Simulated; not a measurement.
# CuF: a phonon dispersion with imaginary modes

CuF in the cubic space group Pm3̄m; a = 2.738 Å. Frequencies computed with r²SCAN from force constants that density-functional perturbation theory gave on 4 × 4 × 4 wavevectors, at the computed lattice constants.

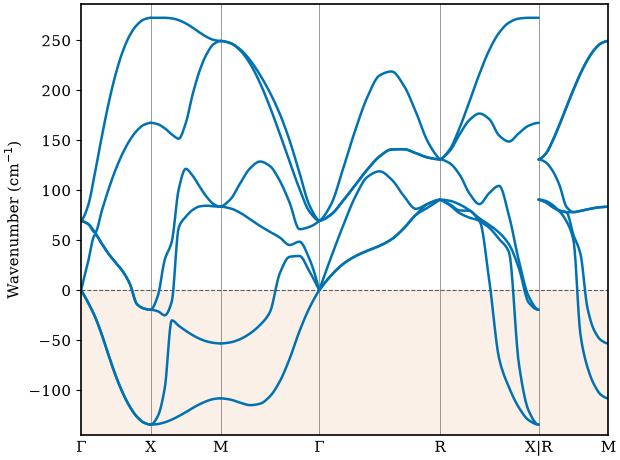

What lies below zero in the plot are imaginary frequencies. Four branches dip below zero; the softest mode has 134i cm⁻¹, at X. In the harmonic approximation the energy therefore falls when the atoms are displaced along that mode, so this structure of CuF isn't a minimum of the energy with r²SCAN. In it F has 100 % of the kinetic energy. Interpolated over the whole Brillouin zone, roughly 21 % of the modes are imaginary. Whether the structure survives at higher temperature isn't settled by this: that takes anharmonic calculations.

This is a hypothetical crystal: its structure was drawn up for calculations, not measured.

Run time: 26 min on 4 threads of Arm Neoverse V1, shared host (DFPT phonons, r2SCAN, CuF, 2 atoms, k-mesh 16×16×16, cutoff 500 eV, q-mesh 4×4×4).
